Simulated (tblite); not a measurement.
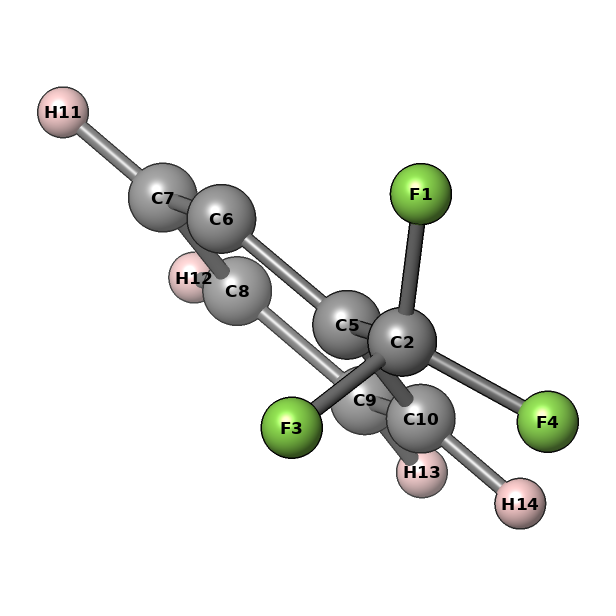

C5 lies behind C2. The molecule seen a little off the C2–C5 bond, C2 in front. Depth is shown by fading: the farther an atom, the more it takes the colour of the background. State: neutral, doublet. Computed geometry: GFN2-xTB optimisation. A GFN2-xTB frequency run at this geometry shows a minimum.

### What is the torsion angle F1–C2–C5–C10? The sign is positive where the front bond must turn clockwise to cover the back bond.

135°, anticlinal.

Timing: the GFN2-xTB harmonic vibrations run behind this (14 atoms in its input) took 0.32 s of wall time on one thread of Arm Neoverse V2, with a peak memory of 0.18 GiB. The host was shared, so the time is rough.
